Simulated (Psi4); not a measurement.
**One shape, several levels: triplet C2H4Br2**

We compute a comparison of 3 runs (UHF/3-21G, UB3LYP/6-31G*) of triplet C2H4Br2. 

Program for the calculation: Psi4 1.11.

2 further runs of the same task are left out: 2 set aside as unsound or not needed.

## Step 1: The structure to begin with

The species is C2H4Br2 (8 atoms), meant as a triplet with charge 0. As SMILES of the parent species, `BrCCBr`. The coordinates come from a PBE0-D4/def2-TZVP relaxation. This is one conformer, not always the lowest. That shape belongs to the parent species and isn't relaxed for this state.

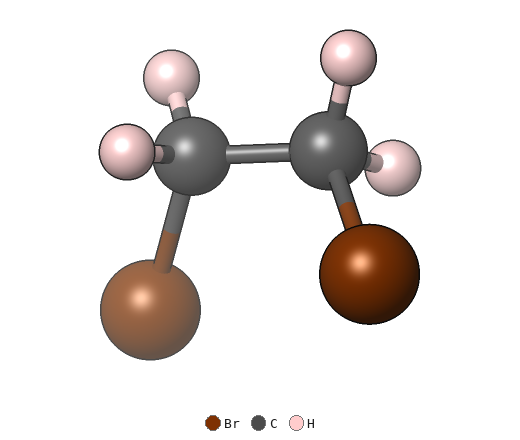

The structure, seen from a chosen angle (bromine brown, carbon dark grey, hydrogen pink).

## Step 2: Energy and forces at UHF/3-21G (run 1)

c2h4br2.xyz

```xyz
8
C2H4Br2
Br    -2.136900     0.202700    -0.670800
C     -0.454500     0.602500     0.204400
C      0.638500    -0.358800    -0.161400
Br     0.347400    -2.139200     0.546800
H     -0.182100     1.607400    -0.119900
H     -0.654000     0.606100     1.273700
H      0.743700    -0.466600    -1.238600
H      1.582700    -0.019600     0.265800
```

c2h4br2.py

```python
import psi4

psi4.set_memory('1600 MB')
psi4.set_num_threads(1)
psi4.core.set_output_file('psi4.out', False)

with open('c2h4br2.xyz') as f:
    atoms = ''.join(f.readlines()[2:])
geom = psi4.geometry('0 3\n' + atoms + 'symmetry c1')

options = {'basis': '3-21G', 'reference': 'uhf', 'puream': True, 'e_convergence': 1e-09, 'd_convergence': 1e-08, 'scf_type': 'pk', 'maxiter': 200}
psi4.set_options(options)

e, wfn = psi4.gradient("hf", molecule=geom, return_wfn=True)
psi4.oeprop(wfn, "MULLIKEN_CHARGES", "DIPOLE", "LOWDIN_CHARGES")
print('gradient / Eh bohr^-1')
print(e.np.round(6))
print(f'energy = {wfn.energy():.10f} Eh')
```

Command:

```
python c2h4br2.py
```

psi4.out:

```text
[...]
  Running in c1 symmetry.
[...]
  Nuclear repulsion =  454.333054462733458
[...]
  Multiplicity = 3
[...]
  Nalpha       = 44
  Nbeta        = 42
[...]
    Number of basis functions: 70
[...]
   @UHF iter   1: -5197.29448124594091   -3.02621e+00   7.20065e-03 ADIIS/DIIS
[...]
   @UHF iter  41: -5197.44725787912648   -2.72848e-12   3.81469e-09 DIIS
[...]
   @S^2 Observed:                2.012252357E+00
[...]
  @UHF Final Energy: -5197.44725787912648
   => Energetics <=
    Nuclear Repulsion Energy =            454.3330544627334575
    One-Electron Energy =               -8150.6119527107020986
    Two-Electron Energy =                2498.8316403688427272
    Total Energy =                      -5197.4472578791264823
  UHF NO Occupations:
  HONO-2 :   42  A 1.9975273
  HONO-1 :   43  A 1.0000000
[...]
  -Total Gradient:
     Atom            X                  Y                   Z
    ------   -----------------  -----------------  -----------------
       1        0.087243365135     0.026963951017     0.044112888106
       2       -0.091539717233    -0.038797397119    -0.044275505553
       3       -0.032458597994    -0.098221320247     0.033746545208
       4        0.021178181528     0.092814518742    -0.034937019671
       5        0.011881546657     0.010195130112     0.002897032861
       6       -0.006673661897     0.000486917997     0.001538614484
       7        0.001284111084    -0.006437785549    -0.001941596198
       8        0.009084772863     0.012995985455    -0.001140959377
[...]
 Multipole Moments:
 ------------------------------------------------------------------------------------
     Multipole            Electronic (a.u.)      Nuclear  (a.u.)        Total (a.u.)
 ------------------------------------------------------------------------------------
 L = 1.  Multiply by 2.5417464519 to convert [e a0] to [Debye]
 Dipole X            :         -6.3071534            6.7820223            0.4748689
 Dipole Y            :         -6.9690348            7.4924095            0.5233746
 Dipole Z            :         -0.5336049            0.5739329            0.0403280
 Magnitude           :                                                    0.7078473
[...]
```

Standard output:

```text
gradient / Eh bohr^-1
[[ 0.087243  0.026964  0.044113]
 [-0.09154  -0.038797 -0.044276]
 [-0.032459 -0.098221  0.033747]
 [ 0.021178  0.092815 -0.034937]
 [ 0.011882  0.010195  0.002897]
 [-0.006674  0.000487  0.001539]
 [ 0.001284 -0.006438 -0.001942]
 [ 0.009085  0.012996 -0.001141]]
energy = -5197.4472578791 Eh
```

Wall time 5.4 s (1 thread of Intel Xeon Platinum 8375C at 2.90GHz (Ice Lake), shared host); peak memory 0.24 GiB.

## Step 3: Energy and forces at UB3LYP/6-31G(d) (spherical functions) (run 2)

c2h4br2.dat

```
memory 1600 mb

molecule {
  0 3
  Br
  C 1 1.938114
  C 2 1.500852 1 112.95336
  Br 3 1.938069 2 112.95135 1 -68.77717
  H 2 1.090503 3 109.62305 4 173.49117
  H 2 1.087757 5 109.57881 3 123.34472
  H 3 1.08768 2 112.04264 6 171.99443
  H 3 1.090445 7 109.57701 2 -121.90892
  symmetry c1
  no_reorient
  no_com
}

set {
  basis 6-31G*
  reference uks
  puream true
  e_convergence 1e-09
  d_convergence 1e-08
  scf_type pk
  dft_radial_points 99
  dft_spherical_points 590
  maxiter 200
}

e_tot, wfn = gradient('b3lyp', return_wfn=True)
oeprop(wfn, 'MAYER_INDICES', 'DIPOLE', 'MULLIKEN_CHARGES', title='B3LYP')
```

Command:

```
psi4 c2h4br2.dat c2h4br2.out -n 1
```

c2h4br2.out:

```text
[...]
  Running in c1 symmetry.
[...]
  Nuclear repulsion =  454.333000506372684
[...]
  Multiplicity = 3
[...]
  Nalpha       = 44
  Nbeta        = 42
[...]
    Number of basis functions: 100
[...]
   @UKS iter   1: -5225.49390635987311   -2.34098e+00   2.06360e-02 DIIS/ADIIS
[...]
   @UKS iter  20: -5226.15738924304969   -4.18368e-11   7.60041e-09 DIIS
[...]
   @S^2 Observed:                2.003172306E+00
[...]
  @UKS Final Energy: -5226.15738924304969
   => Energetics <=
    Nuclear Repulsion Energy =            454.3330005063726844
    One-Electron Energy =               -8173.2959867068639142
    Two-Electron Energy =                2649.6614563450425521
    DFT Exchange-Correlation Energy =    -156.8558593876011003
    Empirical Dispersion Energy =           0.0000000000000000
    VV10 Nonlocal Energy =                  0.0000000000000000
    Total Energy =                      -5226.1573892430506021
[...]
  -Total Gradient:
     Atom            X                  Y                   Z
    ------   -----------------  -----------------  -----------------
       1        0.003330685775     0.007101091115     0.077949437411
       2       -0.002862540015     0.012363731100    -0.084895751332
       3       -0.067360295725    -0.052418626887    -0.009530966069
       4        0.068355374049     0.033745007861     0.018412546668
       5       -0.002450357248    -0.004997745302     0.008413576277
       6        0.004077457704    -0.004549622758    -0.007234108807
       7       -0.009379296145     0.001578622439     0.000174706370
       8        0.006291160675     0.007178790250    -0.003286492770
[...]
 Multipole Moments:
 ------------------------------------------------------------------------------------
     Multipole            Electronic (a.u.)      Nuclear  (a.u.)        Total (a.u.)
 ------------------------------------------------------------------------------------
 L = 1.  Multiply by 2.5417464519 to convert [e a0] to [Debye]
 Dipole X            :         -5.2558580            5.7170768            0.4612188
 Dipole Y            :         -2.9946867            3.2573918            0.2627051
 Dipole Z            :         -7.0711880            7.6919362            0.6207482
 Magnitude           :                                                    0.8167406
[...]
```

Wall time 68 s (1 thread of Intel Xeon Platinum 8375C at 2.90GHz (Ice Lake), shared host); peak memory 0.72 GiB.

## Step 4: Energy and gradient at UB3LYP/6-31G(d) (Cartesian functions) (run 3)

run.py

```python
import psi4

psi4.set_memory('1600 MB')
psi4.set_num_threads(1)
psi4.set_output_file('run.log', False)

molecule = psi4.geometry("""
0 3
Br    -2.136900     0.202700    -0.670800
C     -0.454500     0.602500     0.204400
C      0.638500    -0.358800    -0.161400
Br     0.347400    -2.139200     0.546800
H     -0.182100     1.607400    -0.119900
H     -0.654000     0.606100     1.273700
H      0.743700    -0.466600    -1.238600
H      1.582700    -0.019600     0.265800
units angstrom
symmetry c1
no_reorient
no_com
""")

psi4.set_options({
    'reference': 'uks',
    'puream': False,
    'e_convergence': 1e-09,
    'd_convergence': 1e-08,
    'scf_type': 'pk',
    'dft_radial_points': 99,
    'dft_spherical_points': 590,
    'maxiter': 200,
})

energy_value, wavefunction = psi4.gradient('b3lyp/6-31G*', return_wfn=True)
psi4.oeprop(wavefunction, 'MAYER_INDICES', 'DIPOLE', 'QUADRUPOLE', title='B3LYP')
print('gradient / Eh bohr^-1')
print(energy_value.np.round(6))
print(f'energy = {wavefunction.energy():.10f} Eh')
```

Command:

```
python run.py
```

run.log:

```text
[...]
  Running in c1 symmetry.
[...]
  Nuclear repulsion =  454.333054462733458
[...]
  Multiplicity = 3
[...]
  Nalpha       = 44
  Nbeta        = 42
[...]
    Number of basis functions: 108
[...]
   @UKS iter   1: -5225.44106130121872   -2.30418e+00   2.13833e-02 ADIIS/DIIS
[...]
   @UKS iter  20: -5226.17614543819946   -2.45564e-11   7.13135e-09 DIIS
[...]
   @S^2 Observed:                2.003196994E+00
[...]
  @UKS Final Energy: -5226.17614543819946
   => Energetics <=
    Nuclear Repulsion Energy =            454.3330544627334575
    One-Electron Energy =               -8173.0995659400141449
    Two-Electron Energy =                2649.3727319720114792
    DFT Exchange-Correlation Energy =    -156.7823659329305315
    Empirical Dispersion Energy =           0.0000000000000000
    VV10 Nonlocal Energy =                  0.0000000000000000
    Total Energy =                      -5226.1761454382003649
[...]
  -Total Gradient:
     Atom            X                  Y                   Z
    ------   -----------------  -----------------  -----------------
       1        0.065645017245     0.023590267022     0.035922903722
       2       -0.079748024261    -0.009490116045    -0.030460888024
       3       -0.003534835161    -0.082611327267     0.023411040159
       4        0.019426251189     0.070459036390    -0.028755351857
       5        0.008753221233    -0.003578957454     0.003362134217
       6       -0.003343514855    -0.002691875711    -0.008435057416
       7       -0.002973367519    -0.004280006794     0.007952991283
       8       -0.004222113671     0.008605889015    -0.002997548247
[...]
 Multipole Moments:
 ------------------------------------------------------------------------------------
     Multipole            Electronic (a.u.)      Nuclear  (a.u.)        Total (a.u.)
 ------------------------------------------------------------------------------------
 L = 1.  Multiply by 2.5417464519 to convert [e a0] to [Debye]
 Dipole X            :        114.0056933         -113.4557551            0.5499383
 Dipole Y            :        122.6609161         -122.0536310            0.6072851
 Dipole Z            :          7.4183993           -7.3718216            0.0465776
 Magnitude           :                                                    0.8206076
 L = 2.  Multiply by 1.3450342976 to convert [e a0^2] to [Debye ang]
 Quadrupole XX       :       -650.1016982          611.5463281          -38.5553702
 Quadrupole XY       :        161.9448785         -161.6102474            0.3346311
[...]
```

The script printed:

```text
gradient / Eh bohr^-1
[[ 0.065645  0.02359   0.035923]
 [-0.079748 -0.00949  -0.030461]
 [-0.003535 -0.082611  0.023411]
 [ 0.019426  0.070459 -0.028755]
 [ 0.008753 -0.003579  0.003362]
 [-0.003344 -0.002692 -0.008435]
 [-0.002973 -0.00428   0.007953]
 [-0.004222  0.008606 -0.002998]]
energy = -5226.1761454382 Eh
```

It took 74 s on 1 thread of Intel Xeon Platinum 8375C at 2.90GHz (Ice Lake), shared host; peak memory 0.61 GiB.

## Step 5: All runs side by side

| run | level | integration grid | Cartesian functions | energy (Eh) | dipole moment (D) | HOMO energy (eV) | ⟨S²⟩ | wall time |
| --- | --- | --- | --- | --- | --- | --- | --- | --- |
| 1 | UHF/3-21G | – | no | -5197.447258 | 1.80 | -3.21 | 2.012 | 5.4 s |
| 2 | UB3LYP/6-31G* (spherical functions) | 99 radial × 590 angular | no | -5226.157389 | 2.08 | -1.97 | 2.003 | 68 s |
| 3 | UB3LYP/6-31G* (Cartesian functions) | 99 radial × 590 angular | yes | -5226.176145 | 2.09 | -1.98 | 2.003 | 74 s |

## Step 6: Outcome

| quantity | value |
| --- | --- |
| run 3: total energy | -5226.17615 Eh |
| run 3: dipole moment | 2.09 D |
| run 3: HOMO energy (highest over α and β) | -1.98 eV |
| run 3: ⟨S²⟩ | 2.003 |
| run 3: largest force on an atom | 4.419 eV/Å |

What this shows: The dipole moment (its size) runs from 1.80 D (UHF/3-21G) to 2.09 D (UB3LYP/6-31G*). The two ends differ in method and basis. All runs together took 2.5 min, the longest 74 s.
